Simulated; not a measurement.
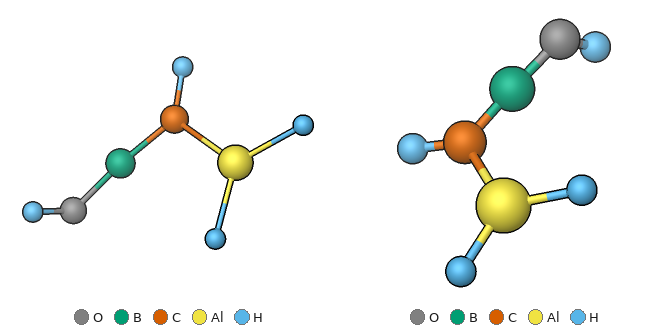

The same structure drawn twice, from different directions.

**What is the molecular formula?**

CH4AlBO, 8 atoms: 1 carbon, 4 hydrogen, 1 aluminium, 1 boron and 1 oxygen.

**What is the point group of this geometry?**

C1.

**Count the bonded pairs by element.**

2 Al–H, 1 B–O, 1 C–H, 1 C–B, 1 C–Al, 1 O–H. Sticks follow a distance rule.

**How many sets of symmetry-equivalent atoms are there?**

8: 1 O, 1 B, 1 C, 1 Al, 1 H, 1 H, 1 H, 1 H.

The parts below concern this one geometry. Atoms keep their numbers from picture to picture. Computed geometry: PBE0-D4/def2-TZVP optimisation. No frequency run is at hand to confirm it as a minimum.

### Electronic properties

No frequency run is at hand to confirm it as a minimum. Method: RKS B3LYP-D4/def2-TZVPP.

**What is the dispersion correction?**

−22.0 kJ/mol.

### Dipole moment

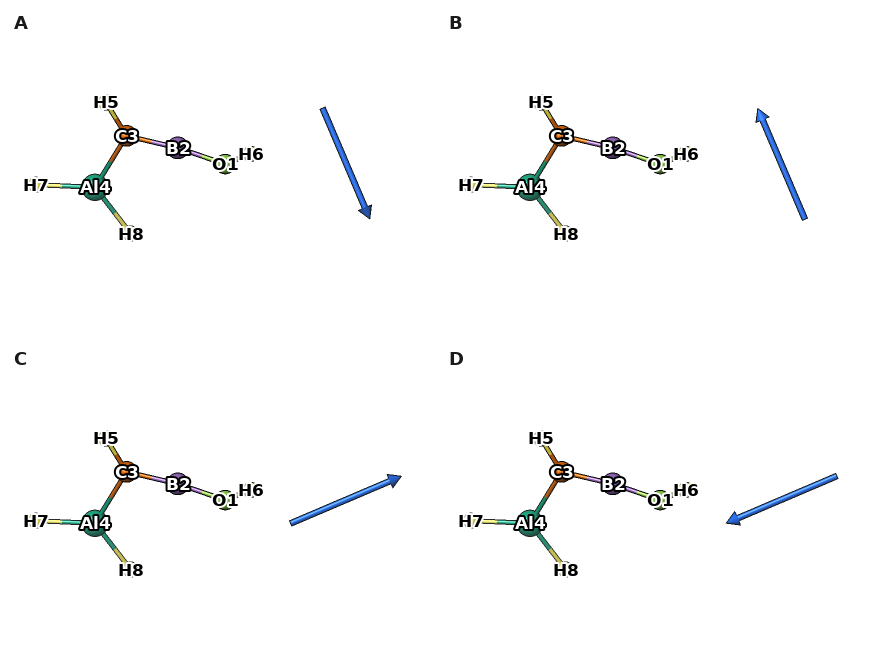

The same molecule four times, each with an arrow. No frequency run is at hand to confirm it as a minimum. Level of theory: RKS PBE0-D4/def2-TZVP.

**Which arrow points along the dipole moment, from the negative to the positive end?**

C. The dipole moment is 2.91 D; it points from the side of H7 to the side of H6 (the outermost atoms at the two ends).

### Charges

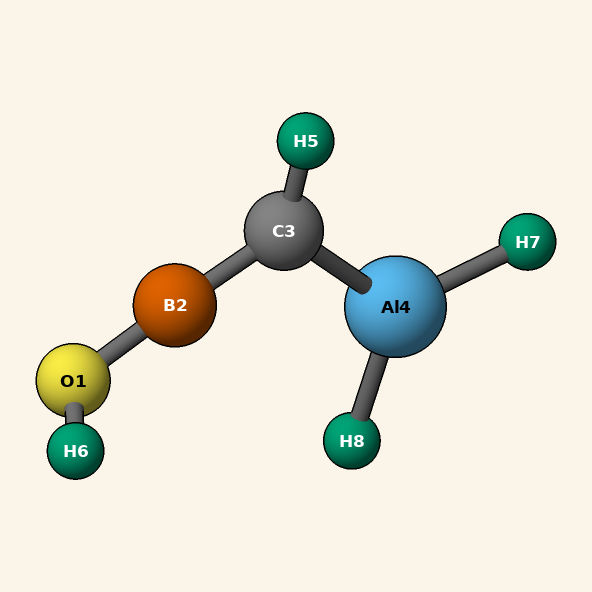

The questions are on Mulliken charges. No frequency run is at hand to confirm it as a minimum. Method: RKS PBE0-D4/def2-TZVP.

**Which atom carries the highest charge (most positive or least negative)?**

H6 (0.36 e).

**And the lowest?**

O1 (−0.34 e).

List the Mulliken charges.

```
atom  value (e)
  O1      −0.34
  B2       0.06
  C3      −0.32
 Al4       0.31
  H5       0.16
  H6       0.36
  H7      −0.11
  H8      −0.11
```

Mulliken values depend strongly on the basis set and can even reverse the polarity of a bond.

Wall times with 8 atoms in the input: B3LYP-D4/def2-TZVPP, 3.1 s; PBE0-D4/def2-TZVP, 30 s. They ran on 2 threads of Arm Neoverse V2. Launch command: `dft run in.yaml --threads 2 --pin off --events-out ev --progress --plain --max-ram 4352MiB`. This isn't a like-for-like benchmark. The hosts were shared with other jobs. The program was a development build.
